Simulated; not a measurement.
**GaHClO (SMILES [O][GaH][Cl]): UBHLYP/def2-SVPD**

Aim: the vertical electron affinity of GaHClO at UBHLYP/def2-SVPD, from 2 runs. 

The results are computed with an electronic-structure code.

70 further runs of the same task are left out: 1 that didn't finish, 69 set aside as unsound or not needed. Runs told in other sessions of the task aren't counted.

**1. The system as given**

The species is GaHClO (4 atoms), meant as a doublet with charge 0. As SMILES, `[O][GaH][Cl]`. Geometry: relaxed at PBE0-D4/def2-TZVP.

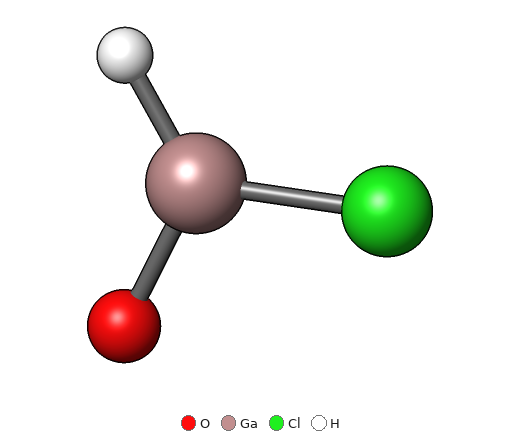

Viewed from a chosen angle; oxygen red, gallium pink, chlorine green, hydrogen white.

**2. The energy at UBHLYP/def2-SVPD**

in.yaml

```yaml
crystal:
  periodic: [false, false, false]
  atoms:
    - {symbol: O, position_ang: [-1.739800, -0.117700, -0.212200]}
    - {symbol: Ga, position_ang: [0.030900, 0.144300, -0.061200]}
    - {symbol: Cl, position_ang: [1.050700, -1.557300, 0.708800]}
    - {symbol: H, position_ang: [0.713700, 1.470500, -0.455700]}
basis:
  gaussian: {orbitals: def2-SVPD}
magnetization: {spin_polarized: true, initial_magnetization: 1}
hamiltonian: {xc: {name: BHLYP}}
accuracy: high
output: {orbitals: {seedname: orbitals}}
```

The run is started by

```bash
dft run in.yaml --threads 1 --pin off --max-ram 3480MiB --events-out events.jsonl --progress --plain --runs-dir runs
```

Standard output:

```text
Warning: RAYON_NUM_THREADS=1 ignored (pool sized by the plan → 1); use --threads N
Functional definition: BHLYP
  name "BHLYP"
  parameter a = 0.5
  exchange = (1 - a)*b88_x + a*exact_x
  correlation = lyp_c
1788 factors; integrals over basis functions are off by at most 4.1e-9 eV
mean field evaluation 1: about -66936.3152 eV, gradient 4.8e1 eV
mean field evaluation 2: about -66787.2590 eV, gradient 1.3e2 eV
mean field evaluation 4: about -66948.1515 eV, gradient 1.6e1 eV
mean field evaluation 8: about -66950.1503 eV, gradient 8.4e-1 eV
mean field evaluation 16: about -66950.2511 eV, gradient 2.0e-2 eV
mean field evaluation 32: about -66950.2511 eV, gradient 3.0e-6 eV
mean field -66950.25113601 eV, -2460.3763487381 hartree, gradient 7.2e-8 eV, S^2 0.755208; 4 other end points of the search recorded, 0 dependent functions left out
reference -66950.25115892 eV, -2460.3763495802 hartree; 29, 28 occupied and 67, 68 virtual orbitals, 1788 factors
Total energy: -66950.25115892 eV, -2460.3763495802 hartree
```

It took 31 s on 1 thread of Arm Neoverse V2, shared host; peak memory 0.49 GiB.

**3. The singlet anion at the same level**

input.yaml

```yaml
crystal:
  periodic: [false, false, false]
  atoms:
    - {symbol: O, position_ang: [-1.739800, -0.117700, -0.212200]}
    - {symbol: Ga, position_ang: [0.030900, 0.144300, -0.061200]}
    - {symbol: Cl, position_ang: [1.050700, -1.557300, 0.708800]}
    - {symbol: H, position_ang: [0.713700, 1.470500, -0.455700]}
basis:
  gaussian:
    orbitals: def2-SVPD
total_charge: -1
magnetization:
  spin_polarized: false
  initial_magnetization: 0
hamiltonian:
  xc: {name: BHLYP}
accuracy: high
output: {orbitals: {seedname: orbitals}}
```

The run is started by

```bash
dft run input.yaml --threads 1 --pin off --max-ram 3480MiB --events-out events.jsonl --progress --plain --runs-dir runs
```

Standard output:

```text
Warning: RAYON_NUM_THREADS=1 ignored (pool sized by the plan → 1); use --threads N
Functional definition: BHLYP
  name "BHLYP"
  parameter a = 0.5
  exchange = (1 - a)*b88_x + a*exact_x
  correlation = lyp_c
1790 factors; integrals over basis functions are off by at most 3.9e-9 eV
mean field evaluation 1: about -66948.8639 eV, gradient 4.0e1 eV
mean field evaluation 2: about -66920.1095 eV, gradient 1.2e2 eV
mean field evaluation 4: about -66952.3199 eV, gradient 5.3e0 eV
mean field evaluation 8: about -66952.4640 eV, gradient 3.0e-1 eV
mean field evaluation 16: about -66952.4643 eV, gradient 2.1e-4 eV
mean field -66952.46433171 eV, -2460.4576821801 hartree, gradient 9.2e-8 eV, S^2 0.000000; 0 other end points of the search recorded, 0 dependent functions left out
reference -66952.46435302 eV, -2460.4576829631 hartree; 29, 29 occupied and 67, 67 virtual orbitals, 1790 factors
Total energy: -66952.46435302 eV, -2460.4576829631 hartree
```

It took 8.7 s on 1 thread of Arm Neoverse V2, shared host; peak memory 0.31 GiB.

**4. What came out**

Level: UBHLYP/def2-SVPD.

| quantity | value |
| --- | --- |
| doublet GaHClO: total energy | -2460.37635 Eh |
| doublet GaHClO: HOMO energy (highest over α and β) | -10.51 eV |
| doublet GaHClO: LUMO energy (lowest over α and β) | -2.70 eV |
| doublet GaHClO: ⟨S²⟩ | 0.755 |
| singlet anion: total energy | -2460.45768 Eh |
| singlet anion: HOMO energy | -2.27 eV |
| singlet anion: LUMO energy | 4.13 eV |
| singlet anion: HOMO–LUMO gap (to an unbound level, set by the basis) | 6.40 eV |
| vertical electron affinity (to the singlet anion) | 2.213 eV |

In words: At fixed nuclei the extra electron is bound by 2.21 eV (214 kJ/mol).
